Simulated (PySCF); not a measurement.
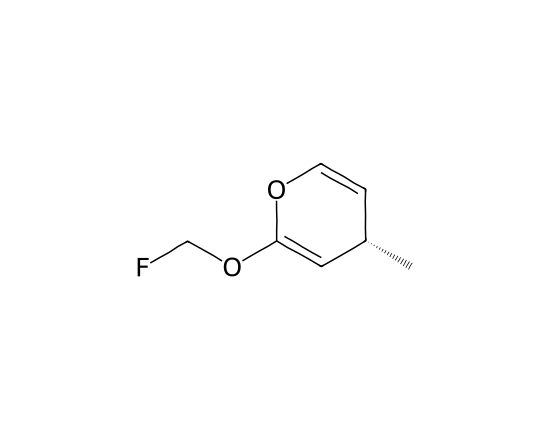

The drawing above gives the connectivity. The computed structure is the end point of a PBE0-D3(BJ)/def2-SVP optimisation. No frequency run is at hand to confirm it as a minimum.

Describe the 3D structure.

It has 19 atoms: 7 carbon, 9 hydrogen, 1 fluorine and 2 oxygen (C₇H₉FO₂). Its SMILES string is `C[C@H]1C=COC(OCF)=C1`. Independent rings (smallest set): 1 of 6 members. Among its groups: ether, alkene, C–F bond. This geometry has C1 symmetry. Coordination: 3 C tetrahedral; 4 C trigonal planar; 2 O bent.

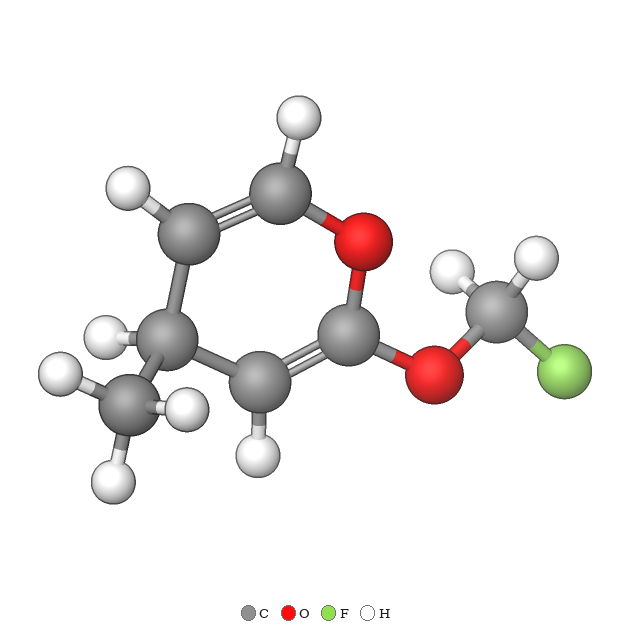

Cost: the PBE0-D3(BJ)/def2-SVP geometry optimisation behind this (19 atoms in its input) took 9.3 min on one thread (processor not recorded).
